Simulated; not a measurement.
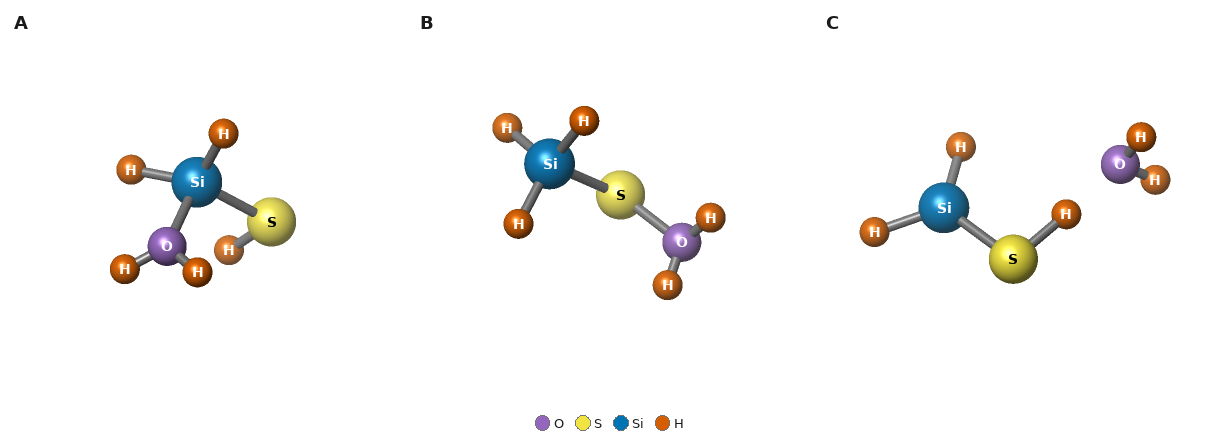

3 stationary structures of one formula. The species has charge +1 and is a spin singlet. Geometries: PBE0-D4/def2-TZVP. Electronic energies: RHF-CCSD(T) (frozen core)/def2-TZVPP, without zero-point energy. No frequency run is at hand to confirm each as a minimum. Each is one conformer, not always the lowest.

Which is lowest in energy, and by how much?

A is lowest (C1); C lies 28.5 kcal/mol above it (Cs), B lies 64.8 kcal/mol above it (Cs).

Time and hardware: 3 timed runs behind this (CCSD(T)/def2-TZVPP; inputs of 8 atoms) took 29 to 34 s of wall time each, on 2 threads of Intel Xeon Platinum 8375C. The hosts were shared, so the times are rough. The program was a development build.
